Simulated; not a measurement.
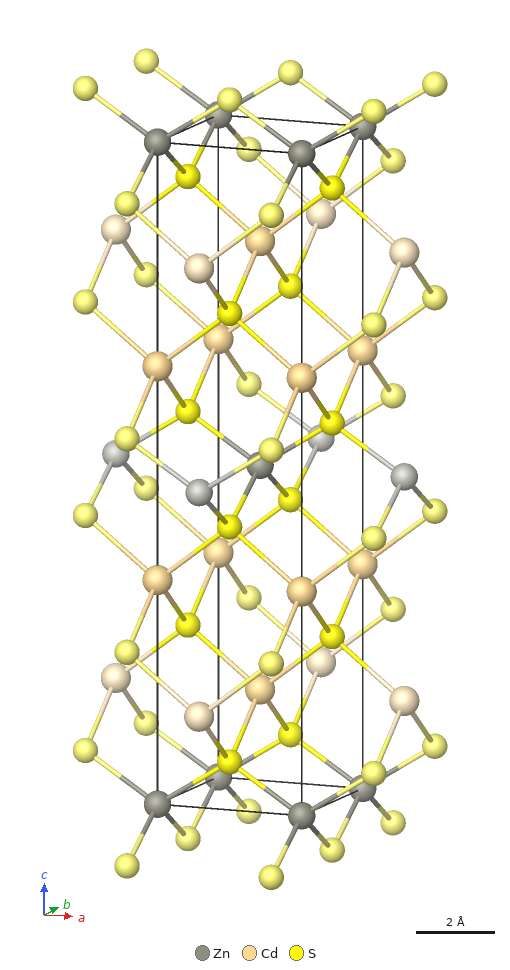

Structure drawing (ball-and-stick), viewed slightly off an axis. The lines enclose the conventional unit cell; boundary atoms appear with their images. Atoms just outside the outline that bond to atoms inside are added, in fainter colours.

ZnCd₂S₃, space group I-4m2 (No. 119), a = 4.055 Å, b = 4.055 Å, c = 17.464 Å, α = 90.00°, β = 90.00°, γ = 90.00°. The model was built from a structure type filled with these elements by a generator (whether the compound takes this form wasn't checked). Earlier steps of the study, as a rule a relaxation of our own, may have changed the cell and positions, so they can lie some per cent off the listed ones. It was run through an electronic-structure code as a DFT input.

This one geometry was computed with an electronic-structure code (DFT, plane waves, PAW) at three levels of theory: PBE, LDA and r2SCAN.

**Which level gives the highest pressure at this volume, and what does that say about its equilibrium volume?**

Highest: PBE (0.0 GPa), which points to the largest equilibrium volume. Lowest, with the smallest volume: LDA (-5.2 GPa). Levels within 0.5 GPa of each other can't be told apart.

**How does the band gap change with the level of theory?**

LDA: a gap of 0.96 eV, direct; PBE: a gap of 1.23 eV, direct; r2SCAN: a gap of 1.70 eV, direct.

**Collect the results in a table.**

| level | cutoff (eV) | k-mesh of the run's cell | gap (eV) | pressure (GPa) |
| --- | --- | --- | --- | --- |
| PBE | 420 | 10×10×10 | 1.23 | 0.0 |
| LDA | 420 | 10×10×10 | 0.96 | -5.2 |
| r2SCAN | 500 | 10×10×10 | 1.70 | -1.6 |

Gaps are taken on the k-mesh, the band path or extra points of each run.

Wall time of the runs with 6 atoms in the input: LDA single point, 46 s; PBE single point, 47 s; r2SCAN single point, 83 s. They ran on 4 threads of Intel Xeon 6975P-C (Granite Rapids). Launch command: `dft run input.yaml --threads 4 --pin off --max-ram 8192MiB --backend cpu --events-out ev --progress --plain --runs-dir out`. The times give a sense of scale, and aren't a controlled comparison. The hosts were shared, and the program was a development build.
